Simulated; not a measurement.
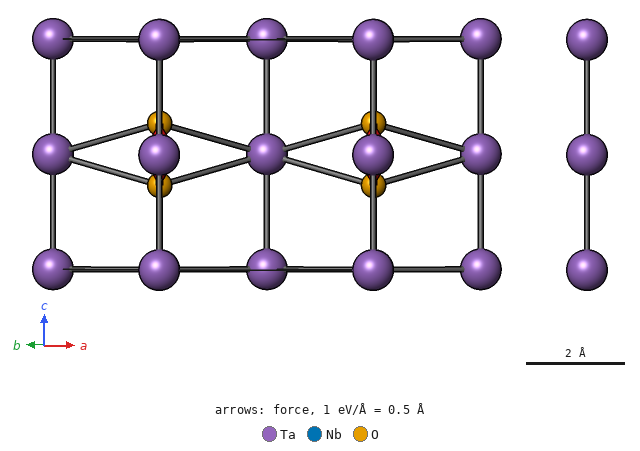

Starting geometry of crystalline Ta2NbO2 (a generated structure, set up in P-6m2) (coarse preliminary run) with the computed forces as red arrows. Style: ball-and-stick. Shown: the cell of the calculation, repeated 2 × 1 × 1 with one cell outlined, from a free direction.

All numbers below come from DFT PBE, scalar-relativistic, plane waves, PAW. Set-up: plane-wave cutoff 420 eV; k-point mesh 6 × 6 × 4; occupations gaussian; smearing width 0.1 eV; no spin polarisation; cell and atoms relaxed; force threshold 0.04 eV/Å; at most 70 steps.

Q: Is this structure relaxed? If not, where do the atoms go?

A: It isn't relaxed: the largest force vector, on O atoms, is 2.62 eV/Å. Measured relative to the changing cell, the final displacements run against the starting forces (cosine between the two patterns −1.00). After 13 accepted moves (17 points after the start) the energy has fallen by 995 meV per atom. The largest force component goes from 2.6 to 0.005 eV/Å. Pressure: 43.63 GPa at the start and 0.02 GPa at the end. The line search rejected the trial steps at points 5, 11 of the run, counted from 0. The SCF was repeated twice at an unchanged geometry on a basis and grid sized afresh for the cell, which shifted the energy by 67.3 meV per atom at most. The largest moves relative to the cell, 0.27 Å, are those of O atoms. Ta and Nb stay in place. The volume changes by +19.9 %, with a = b 4.402 → 4.254 Å (−3.4 %), c 4.741 → 6.089 Å (+28.4 %). Some distances before and after: O–O 1.273 → 2.179 Å, Ta–Ta 2.371 → 3.044 Å, Nb–O 1.734 → 1.955 Å, Nb–Ta 2.542 → 2.456 Å. Near contacts open: O–O (1.27 → 2.18 Å). Among the angles between lasting bonds that change: Ta–O–Nb 104.1° → 113.9°, Ta–O–Ta 114.3° → 104.7°. The space group stays P-6m2 (No. 187). The run took 94 s on 1 thread of Intel(R) Xeon(R) Platinum 8223CL CPU @ 3.00GHz (Skylake/Cascade Lake), with other jobs on the host, peak memory 0.42 GiB.
